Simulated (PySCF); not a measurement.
```xyz
11
charge 0, multiplicity 1
C     2.4204    0.5107    0.0790
C     1.0555    0.0379   -0.0265
C    -0.0786   -0.3621   -0.1166
B    -1.5011   -0.8752   -0.2306
N    -2.5506    0.0297   -0.2276
H     2.8841    0.5263   -0.9080
H     2.4442    1.5191    0.4941
H     2.9970   -0.1513    0.7257
H    -1.7283   -2.0239   -0.3214
H    -3.5184   -0.2331   -0.3010
H    -2.4187    1.0246   -0.1530
```

What structure does this define?

The molecule is C3H6BN. SMILES: `CC#CBN`. It has no ring. Among its groups: alkyne, B–H bond. Coordination: 1 C tetrahedral; 2 C linear; 1 B trigonal planar; 1 N trigonal planar.

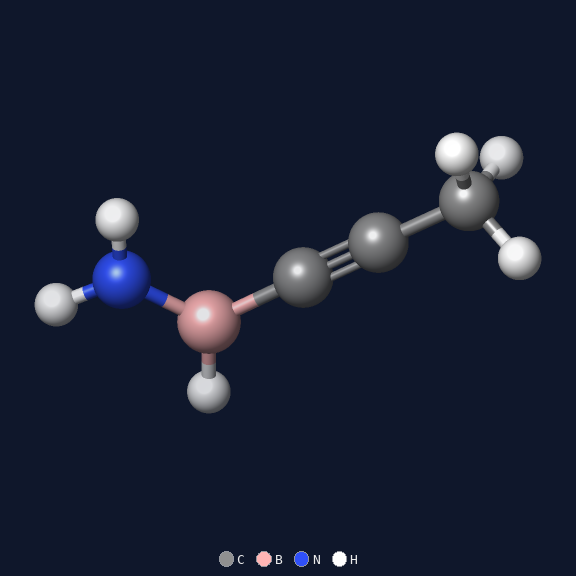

Source: calculation with PySCF.

Timing: the TDDFT wB97X-D/def2-SVPD run behind this (11 atoms in its input) took 12 s (wall time) on one thread (processor not recorded).
